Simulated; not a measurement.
**FHSSi: density, localisation and related maps**

```yaml
atoms:
  - { symbol: F, position_ang: [-1.6955, -0.8016, -3.3207] }
  - { symbol: S, position_ang: [0.5072, -2.1540, -1.9897] }
  - { symbol: Si, position_ang: [-1.3476, -2.3590, -3.0658] }
  - { symbol: H, position_ang: [0.5169, -0.8089, -2.0288] }
```

Geometry: PBE0-D4/def2-TZVP.

All numbers below come from isolated molecule in a Gaussian basis; Kohn-Sham density functional theory, functional PBE0.

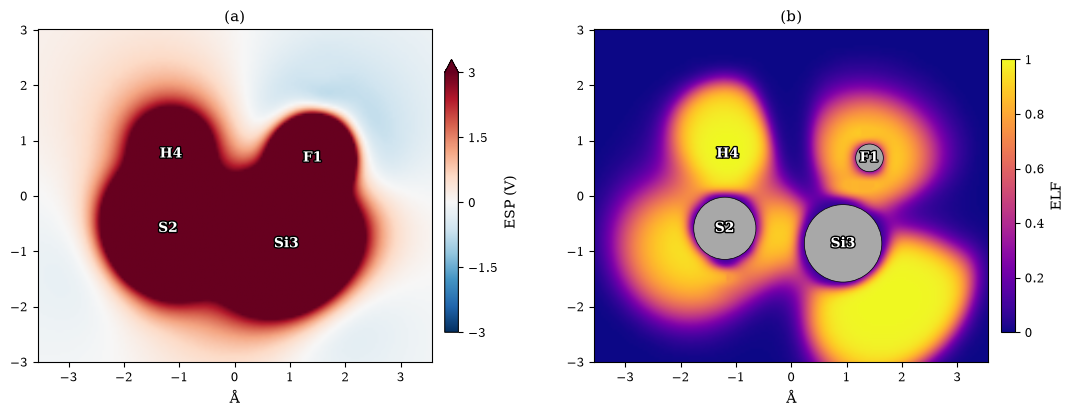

Figure 1. (a) electrostatic potential; (b) ELF on the molecular plane. Grey discs cover the atomic cores in the ELF map.

### Interpret the plot.

Atoms in the plane: F, S, Si and H. Si–F (1.62 Å): the ELF peaks at about 0.85 in the valence shell of F, 0.6 Å from its nucleus, and is about 0.40 at the midpoint. Si–S (2.15 Å): the ELF peaks at about 0.90 between the atoms (a shared electron pair). S–H (1.35 Å): the ELF climbs to about 1 towards the hydrogen, as it does in any bond to H. The ELF also peaks beside Si3, S2 and F1, away from the bonds: lone-pair regions. In this plane, outside the dense part of the molecule, the potential is most negative (−0.8 V) near F1.

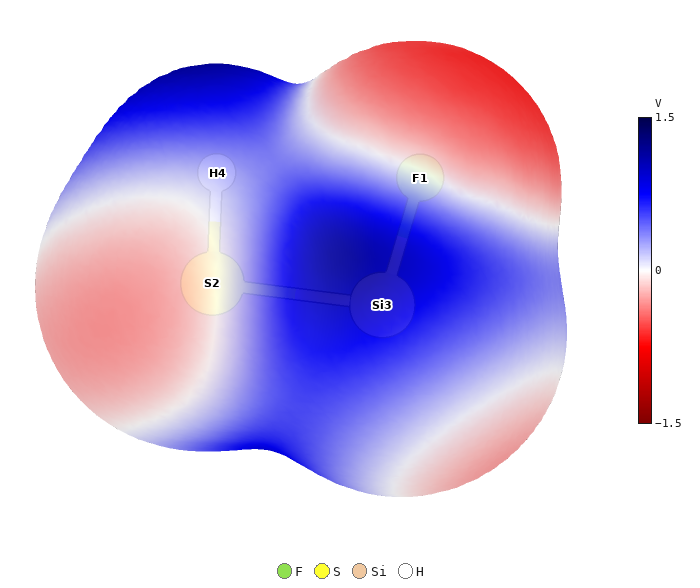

Figure 2. The molecular electrostatic potential painted on the density surface at 0.001 e/bohr³, seen at a tilt; the colour scale runs from red (negative) to blue (positive).

### Which sites attract a positive test charge, and which a negative one?

A positive charge is drawn to the negative regions and a negative charge to the positive ones. The most negative region (about −0.6 V, or −14 kcal/mol for a unit charge) lies over F1, the most positive (about +1.1 V, or +25 kcal/mol for a unit charge) over Si3 and H4.

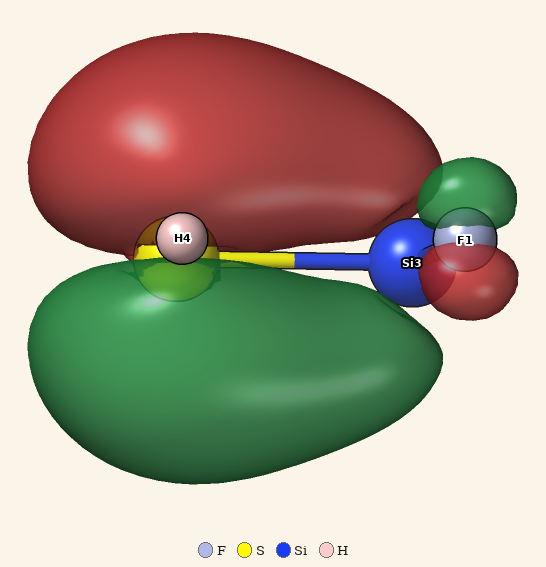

Figure 3. The HOMO−1 at ±0.08 Å⁻³ᐟ² (green and red are the two phases), seen from one side.

### Describe this orbital and give its energy.

By Hirshfeld shares it lies mainly on S2 (about 80 %); it changes sign across the molecular plane (π type). Its energy is −8.33 eV.

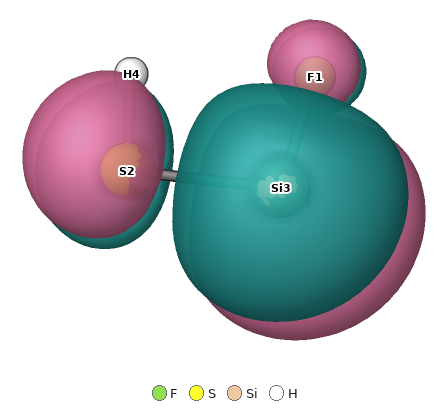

Figure 4. One frontier orbital at ±0.06 Å⁻³ᐟ² (teal and pink are the two phases), seen across its widest extent.

### Which orbital is it: HOMO or LUMO?

The LUMO, at −2.26 eV. By Hirshfeld shares it lies mainly on Si3 (about 75 %) and S2 (about 15 %); it changes sign across the molecular plane (π type).

The run behind this (4 atoms in its input) took 1.8 s of wall time on 2 threads of Arm Neoverse V2. Launch command: `dft run input.yaml --threads 2 --pin off --max-ram 4350MiB --events-out events.jsonl --progress --plain --runs-dir runs`. The host was shared, so the time is rough. The program was a development build.
